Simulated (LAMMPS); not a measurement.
# From melt to solid: amorphous HgSe₀.₂₂S₀.₇₈

64 atoms are held at 2500 K as a melt and then, over the shaded 440 ps, cooled to 300 K at 5 K/ps at fixed volume, with the Stillinger–Weber potential of Zhou and co-workers (2013) in LAMMPS; the cell has 7.29 g/cm³. Dots are single snapshots, and so few atoms make the temperature jump about.

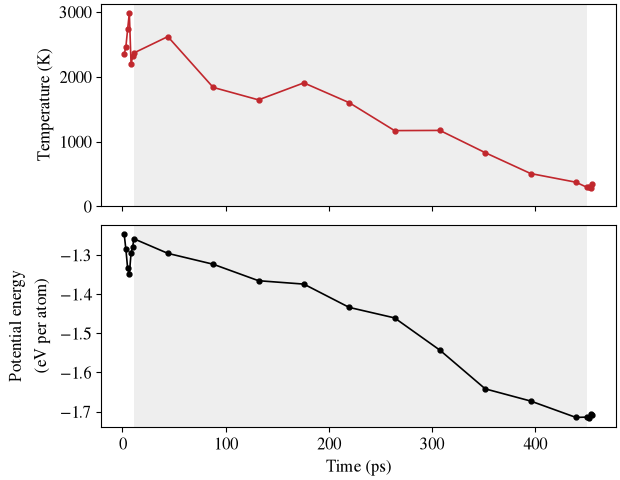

From the melt to the end the potential energy falls by 0.40 eV per atom. Atoms that swing about fixed places lose 3/2 k_B of it for each kelvin, 0.29 eV from the mean 2519 K of the melt to 306 K; the other 0.11 eV goes with the change of structure, and with the wider swings of a melt. 5 K/ps is 5 × 10¹² K/s, far faster than a real melt is cooled.

Values given without a source come from calculations.

Measured cost: 37 s on 1 thread of AMD EPYC 9B14 (Zen 4), shared host (LAMMPS, preparing the cell, Hg32Se7S25, 64 atoms).
